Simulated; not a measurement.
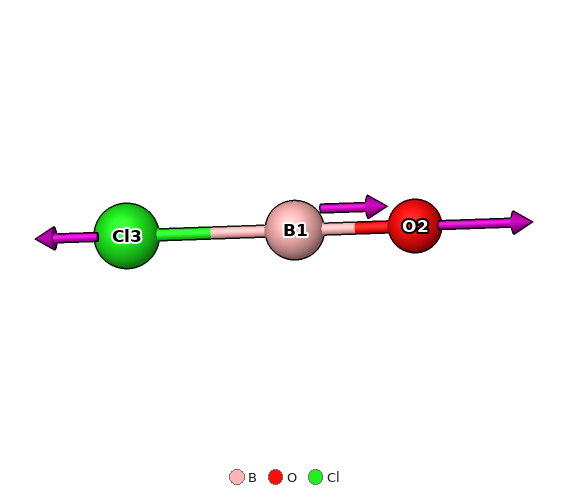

The arrows show one normal mode. Harmonic vibrations computed with RKS PBE0-D4/def2-TZVP at a stationary point of the same level.

What kind of motion is it?

Answer. Mostly B–Cl stretching.

At what wavenumber does it lie?

Answer. 699 cm⁻¹; it is mode 3 of 4 counted from the lowest.

Run time: a run of the PBE0-D4/def2-TZVP vibrational analysis behind this (3 atoms in its input) took 7 s of wall time on 4 threads of Arm Neoverse V1. The host was shared with other jobs. The program was a development build.
